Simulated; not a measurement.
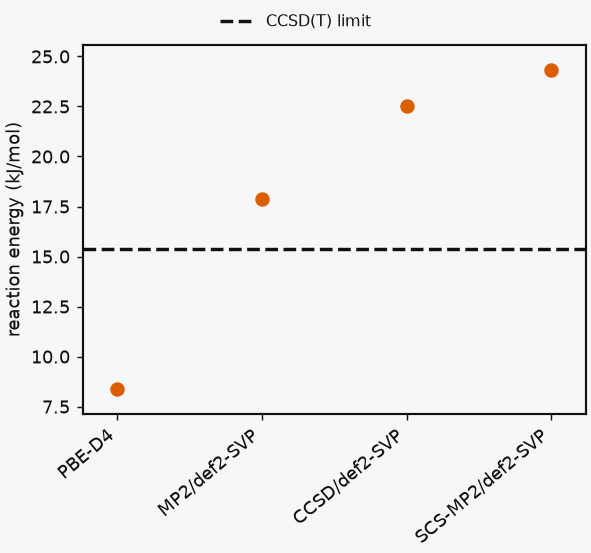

Electronic reaction energy of CH₇BOSi (CB[SiH2]O) + CH₄S (CS) → C₂H₉BSSi (CB[SiH2]SC) + H₂O (O) (SMILES in brackets) at several levels (functionals in def2-TZVPP unless a basis is named), isolated molecules at PBE0-D4 triple-zeta geometries, minima by their frequencies, no zero-point or thermal terms. The line is frozen-core CCSD(T) at the basis limit (MP2 extrapolated from triple and quadruple zeta, plus CCSD(T) less MP2 in a smaller set). The distance of MP2/def2-SVP, CCSD/def2-SVP and SCS-MP2/def2-SVP to the limit includes basis error. The limit lies 5.4 kJ/mol from CCSD(T)/def2-TZVPP, so the line itself is uncertain by a part of that.

Question: What range do the values span, the line included?

Answer: From 8.4 kJ/mol (PBE-D4) to 24.3 kJ/mol (SCS-MP2/def2-SVP).

Question: What do zero-point energy and temperature add?

Answer: Zero-point change 2.1 kJ/mol; at 298.15 K and 1 bar the CCSD(T) limit plus thermal terms gives an enthalpy of reaction of 20.6 and a free energy of 23.7 kJ/mol (harmonic PBE0-D4 modes, ideal gas).

Known limits of this run: one conformer of each flexible molecule.
